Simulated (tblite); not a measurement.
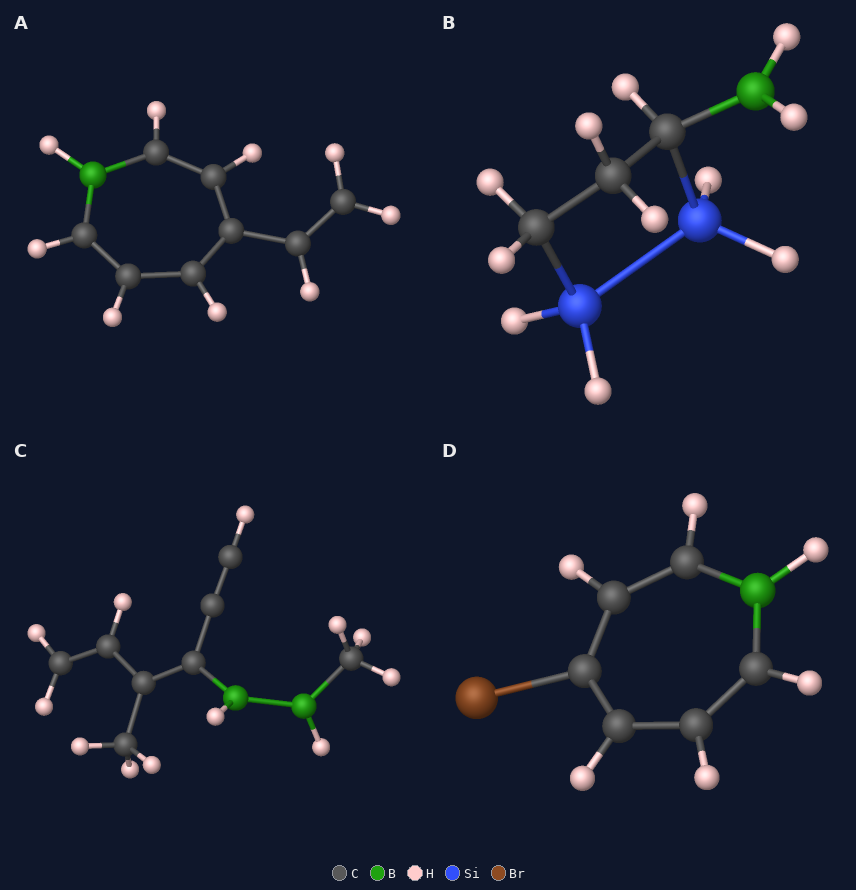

(Drawn from a calculation with tblite.)

Which panel belongs to which SMILES?
(1) BrC1=CC=CBC=C1
(2) B[C@@H]1CC[SiH2][SiH2]1
(3) C=CC1=CC=CBC=C1
(4) C#C/C(BBC)=C(/C)C=C

A is (3), B is (2), C is (4), D is (1).

Cost: 4 timed runs behind this (inputs of 14 to 22 atoms) needed 1.3 to 2.5 s of wall time each, on one thread of Intel Xeon at 2.5 GHz. The hosts were shared with other jobs.
